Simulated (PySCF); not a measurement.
# C8H21ClSSi2: NMR shielding calculation

System: C8H21ClSSi2, SMILES CC(C)(C)S[Si](C)(C)[Si](C)(C)Cl.
Method: GIAO HCTH407/6-31G* NMR shielding, non-relativistic, gas phase (PySCF 2.14.0).

The geometry comes from this level: GFN2-xTB. Figures and captions count atoms from 1; the log counts them from 0 in places.

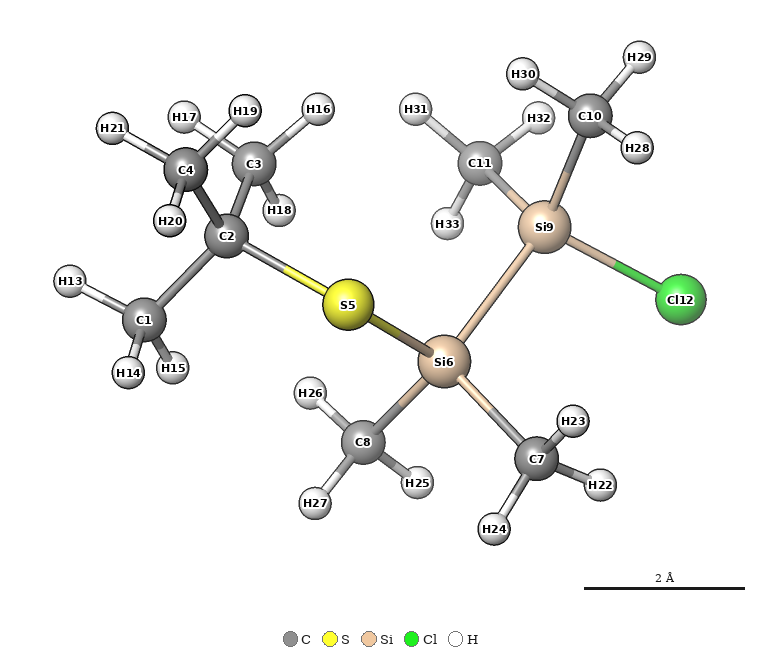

**Figure 1.** The structure as given in the input (ball-and-stick view, seen at a tilt; atoms are numbered from 1 in the order of the input).

The input:
```
{"job": {"xc": "HCTH407", "basis": "6-31G*", "kind": "nmr", "pop": false}, "charge": 0, "multiplicity": 1}
C      3.030309    -0.062568    -0.362007
C      2.025039     0.533775     0.613096
C      1.293032    -0.552802     1.385033
C      2.723759     1.487192     1.577733
S      0.820634     1.589643    -0.334536
Si    -0.681850     0.330063    -1.284400
C     -1.424649     1.565848    -2.530355
C      0.080203    -1.108995    -2.292711
Si    -2.345447    -0.444814     0.184112
C     -2.749298     0.764746     1.604819
C     -2.051299    -2.181252     0.932435
Cl    -4.064295    -0.632579    -0.932158
H      3.795843    -0.613020     0.183213
H      3.511491     0.727673    -0.933075
H      2.543286    -0.741268    -1.056065
H      0.515686    -0.118702     2.009293
H      1.997220    -1.080723     2.027106
H      0.837172    -1.271576     0.708914
H      2.003365     1.928490     2.261971
H      3.207320     2.290926     1.028470
H      3.476629     0.952941     2.154618
H     -2.322268     1.157480    -2.983701
H     -1.692381     2.496774    -2.039801
H     -0.725738     1.807198    -3.326507
H     -0.689664    -1.564813    -2.908428
H      0.494272    -1.892436    -1.663844
H      0.868312    -0.762622    -2.956447
H     -3.057817     1.731002     1.215803
H     -3.553842     0.391782     2.233846
H     -1.884879     0.933348     2.239605
H     -1.285472    -2.172467     1.701303
H     -2.963747    -2.562231     1.383822
H     -1.747867    -2.894195     0.170762
```

The first line tells a small driver script what to run in PySCF; the rest is the geometry in Å.

Launched with:
```bash
OMP_NUM_THREADS=1 python <driver script> task.json out
```

Log:
```
coarse grid: 28208 points
cycle   1  E = -1754.9897355599  dE =  4.953e-01  |g| = 1.007e+00  |ddm| = 5.055e+00
cycle   2  E = -1754.6800213593  dE =  3.097e-01  |g| = 1.429e+00  |ddm| = 2.771e+00
cycle   3  E = -1755.2701490829  dE = -5.901e-01  |g| = 1.254e-01  |ddm| = 1.744e+00
cycle   4  E = -1755.2749216757  dE = -4.773e-03  |g| = 4.551e-02  |ddm| = 2.726e-01
cycle   5  E = -1755.2754185082  dE = -4.968e-04  |g| = 1.932e-02  |ddm| = 8.216e-02
cycle   6  E = -1755.2755222628  dE = -1.038e-04  |g| = 3.995e-03  |ddm| = 3.004e-02
cycle   7  E = -1755.2755261695  dE = -3.907e-06  |g| = 1.324e-03  |ddm| = 6.741e-03
final grid: 249824 points
cycle   8  E = -1755.1140286006  dE = -1.426e-04  |g| = 1.207e-02  |ddm| = 6.777e-02
cycle   9  E = -1755.1139712527  dE =  5.735e-05  |g| = 1.877e-02  |ddm| = 3.142e-02
cycle  10  E = -1755.1140666859  dE = -9.543e-05  |g| = 2.062e-03  |ddm| = 2.142e-02
cycle  11  E = -1755.1140678812  dE = -1.195e-06  |g| = 4.853e-04  |ddm| = 3.368e-03
cycle  12  E = -1755.1140679391  dE = -5.790e-08  |g| = 1.202e-04  |ddm| = 6.243e-04
cycle  13  E = -1755.1140679432  dE = -4.163e-09  |g| = 3.347e-05  |ddm| = 2.316e-04
cycle  14  E = -1755.1140679435  dE = -3.261e-10  |g| = 1.190e-05  |ddm| = 7.475e-05
```

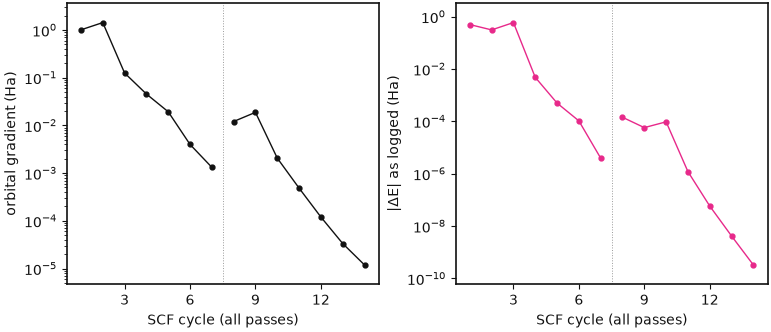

**Figure 2.** Convergence of the self-consistent field: orbital gradient and size of the energy change against the SCF cycle. The dotted line marks the change from a coarse to the final integration grid. The first 7 cycles use a coarse grid, the final grid takes over at cycle 8, and the field converges after 14 cycles in all.

```
converged SCF energy = -1755.1140679435

GIAO shielding tensors (ppm)
atom      isotropic    diamagn.    paramagn.     s11        s22        s33       span
  0 C      158.249     251.396     -93.147    140.494    148.253    186.000     45.505
  1 C      143.070     243.237    -100.166    128.843    133.222    167.145     38.303
  2 C      157.414     255.561     -98.146    140.764    147.322    184.157     43.393
  3 C      158.765     250.486     -91.720    139.781    147.782    188.733     48.952
  4 S      517.828    1062.660    -544.832    363.664    402.352    787.467    423.803
  5 Si     389.742     882.242    -492.499    358.563    392.113    418.550     59.987
  6 C      192.098     251.200     -59.102    188.120    190.584    197.590      9.470
  7 C      187.951     253.588     -65.637    181.839    189.018    192.996     11.157
  8 Si     369.083     879.143    -510.060    345.500    360.535    401.215     55.714
  9 C      187.040     252.051     -65.011    177.621    188.760    194.739     17.119
 10 C      186.780     252.440     -65.661    176.451    188.247    195.640     19.189
 11 Cl     974.586    1148.654    -174.068    942.394    981.418    999.945     57.551
 12 H       31.267      32.525      -1.258     27.320     28.459     38.022     10.702
 13 H       30.730      32.583      -1.853     27.679     28.462     36.048      8.369
 14 H       30.764      33.569      -2.804     25.438     32.397     34.457      9.019
 15 H       30.844      36.229      -5.385     27.119     30.532     34.881      7.763
 16 H       31.052      34.810      -3.757     26.712     29.452     36.994     10.282
 17 H       30.902      37.593      -6.691     27.018     30.450     35.237      8.218
 18 H       30.828      31.869      -1.041     26.720     29.619     36.144      9.424
 19 H       30.806      31.673      -0.867     27.006     28.703     36.709      9.703
 20 H       31.303      31.665      -0.362     27.581     28.293     38.035     10.454
 21 H       31.970      30.512       1.458     26.436     31.194     38.280     11.845
 22 H       32.230      31.522       0.708     28.161     30.235     38.293     10.132
 23 H       32.155      30.682       1.473     27.603     30.074     38.789     11.186
 24 H       32.035      31.509       0.527     27.777     30.041     38.288     10.511
 25 H       31.859      34.230      -2.372     28.713     30.707     36.156      7.443
 26 H       32.017      32.111      -0.094     28.343     29.817     37.891      9.548
 27 H       31.891      31.215       0.675     28.249     30.062     37.362      9.113
 28 H       31.963      29.339       2.625     27.920     29.456     38.514     10.594
 29 H       32.043      33.378      -1.335     26.939     31.348     37.843     10.904
 30 H       32.220      33.359      -1.139     27.465     31.367     37.828     10.363
 31 H       32.004      29.523       2.481     27.724     29.723     38.564     10.840
 32 H       31.982      32.195      -0.213     28.159     30.837     36.949      8.790
```

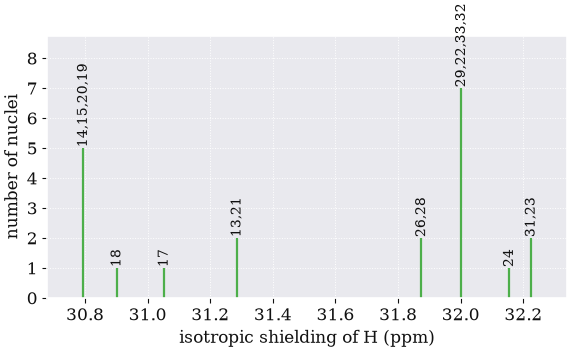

**Figure 3.** Isotropic shieldings of the hydrogen nuclei in this fixed geometry, labelled by atom number; shielding grows to the right, so chemical shift grows to the left. The least shielded is H14 (30.7 ppm), the most shielded H23 (32.2 ppm).

Results in brief:

- outcome: converged
- total energy: −1755.114068 hartree
- HOMO: −5.30 eV
- LUMO: −0.74 eV
- dipole moment: 2.76 D
- isotropic shielding, C: 143.1 to 192.1 ppm
- isotropic shielding, S: 517.8 ppm
- isotropic shielding, Si: 369.1 to 389.7 ppm
- isotropic shielding, Cl: 974.6 ppm
- isotropic shielding, H: 30.7 to 32.2 ppm
- hardware: 1 CPU thread, shared host
- wall time: 3.1 min
- peak memory: 1.1 GiB

Hardware used: one thread of Arm Neoverse N1. The machine was shared with other jobs.
